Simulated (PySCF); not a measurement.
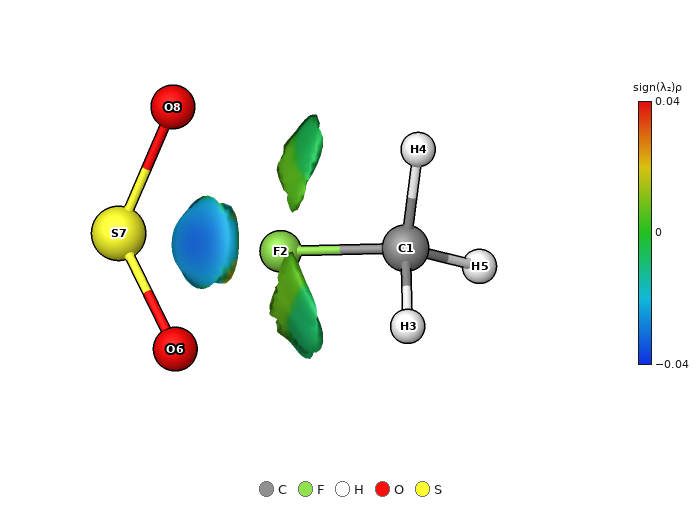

*CH$_{3}$FO$_{2}$S, SMILES `CF.O=S=O`. Non-covalent interaction surfaces between the fragments (reduced density gradient s = 0.5, coloured by sign(λ₂)ρ in a.u.; trimmed to the region between the fragments where ρ is under 0.06 a.u.). Fragment A: H3CF (atoms 1–5); fragment B: SO2.*

Method: PBE0/6-31G*; geometry: GFN2-xTB; program: PySCF. GFN2-xTB bond lengths at metals and heavier atoms can be off by up to 0.1 Å and shapes distorted, which carries into these values.

Input script:

```python
import numpy as np
from pyscf import gto, scf, dft
from pyscf.scf import atom_ks, atom_hf
from scipy.linalg import block_diag
from pyscf.dispersion import dftd3

def solve(mol, dm0=None, hcore=None):
    mf = (dft.UKS if mol.spin else dft.RKS)(mol, xc='pbe0')
    mf.grids.level = 3
    mf = mf.density_fit(auxbasis='def2-universal-jkfit')
    mf.conv_tol, mf.max_cycle = 1e-8, 80
    if hcore is not None:
        mf.get_hcore = lambda *args: hcore
    mf.kernel(dm0)
    if not mf.converged:
        mf = mf.newton().run(mf.mo_coeff, mf.mo_occ, max_cycle=30)
    assert mf.converged, 'SCF not converged'
    return mf

mol = gto.M(atom='''
C     -2.01623     0.00654     0.50234
F     -1.44429    -0.03332    -0.75217
H     -1.60078     0.86890     1.02277
H     -1.75439    -0.92088     1.01022
H     -3.09312     0.10025     0.37248
O      0.92262     1.22485     0.40923
S      1.02458     0.00231    -0.34045
O      0.97126    -1.20293     0.44042
''', basis='6-31g*', charge=0, spin=0, verbose=4)
mol_a = gto.M(atom='''
C     -2.01623     0.00654     0.50234
F     -1.44429    -0.03332    -0.75217
H     -1.60078     0.86890     1.02277
H     -1.75439    -0.92088     1.01022
H     -3.09312     0.10025     0.37248
ghost-O      0.92262     1.22485     0.40923
ghost-S      1.02458     0.00231    -0.34045
ghost-O      0.97126    -1.20293     0.44042
''', basis='6-31g*', charge=0, spin=0, verbose=4)
mol_b = gto.M(atom='''
ghost-C     -2.01623     0.00654     0.50234
ghost-F     -1.44429    -0.03332    -0.75217
ghost-H     -1.60078     0.86890     1.02277
ghost-H     -1.75439    -0.92088     1.01022
ghost-H     -3.09312     0.10025     0.37248
O      0.92262     1.22485     0.40923
S      1.02458     0.00231    -0.34045
O      0.97126    -1.20293     0.44042
''', basis='6-31g*', charge=0, spin=0, verbose=4)
ab, a, b = solve(mol), solve(mol_a), solve(mol_b)
e_int = ab.e_tot - a.e_tot - b.e_tot
print('counterpoise-corrected interaction energy / kcal/mol', e_int * 627.5095)
def disp(atoms, charge):
    m = gto.M(atom=atoms, charge=charge, basis='sto-3g', spin=None, unit='Bohr', verbose=0)
    return dftd3.DFTD3Dispersion(m, xc='pbe0', version='d3bj').get_dispersion()['energy']
e_disp = disp(mol._atom, mol.charge) - disp(mol._atom[:5], mol_a.charge) - disp(mol._atom[5:], mol_b.charge)
print('D3(BJ) part / kcal/mol', e_disp * 627.5095)
# spherically averaged free atoms, for the promolecule
atm = atom_ks.get_atm_nrks(mol, xc='pbe0')
pro = block_diag(*[(atm[a[0]][2] * atm[a[0]][3]) @ atm[a[0]][2].T for a in mol._atom])
np.savez('result.npz', e_int=e_int, e_disp=e_disp, dm_a=a.make_rdm1(), dm_b=b.make_rdm1(), c=ab.mo_coeff, occ=ab.mo_occ, eps=ab.mo_energy, pro=pro, d=[f.dip_moment(verbose=0) for f in (ab, a, b)])
```

Launched as:

```sh
OMP_NUM_THREADS=1 python input.py
```

The run took 16 s on 1 thread of Arm Neoverse V2, with other jobs on the host, peak memory 0.39 GiB.

Partitions, critical points and surface values were worked out afterwards from this run's density.

### Interpret the surfaces between the fragments.

Bond critical points between the fragments: F2···S7, 2.50 Å, ρ = 0.029 a.u.; H3···O6, weak C–H hydrogen bond, 2.62 Å, ρ = 0.008 a.u. The strongest appears blue (attractive, sign(λ₂)ρ well below zero). Several contacts close a ring, whose ring point adds a part with positive λ₂ between them. The pose is a local one from a semi-empirical search, not shown to be the most stable.

### How strongly are they bound?

The counterpoise-corrected interaction energy of the frozen fragments is −1.1 kcal/mol without dispersion correction and −2.5 kcal/mol with D3(BJ). The pair geometry is semi-empirical, not a minimum at this level.
